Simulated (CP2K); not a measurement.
# Methylthioethylene: bond lengths and angles

Methylthioethylene (C₃H₆S), its geometry optimised with PBE in CP2K. Hydrogen atoms carry no label.

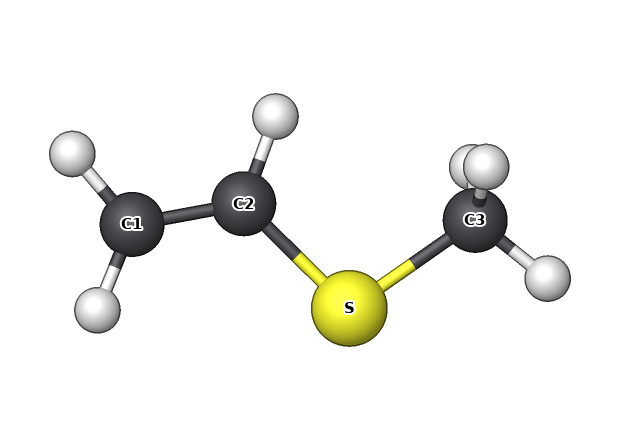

All atoms other than hydrogen lie in one plane, to within 0.01 Å. Among the bonds without hydrogen the shortest is a C–C bond with 1.342 Å, the longest an S–C bond with 1.813 Å.

| bond | length (Å) |
| --- | --- |
| C1–C2 | 1.342 |
| C2–S | 1.752 |
| S–C3 | 1.813 |

| angle | degrees |
| --- | --- |
| C1–C2–S | 124.9 |
| C2–S–C3 | 100.5 |

The run (CP2K, relaxation, PBE, C3H6S, 10 atoms, basis TZV2P-MOLOPT) took 2.9 min on 2 threads of Arm Neoverse V2, shared host.
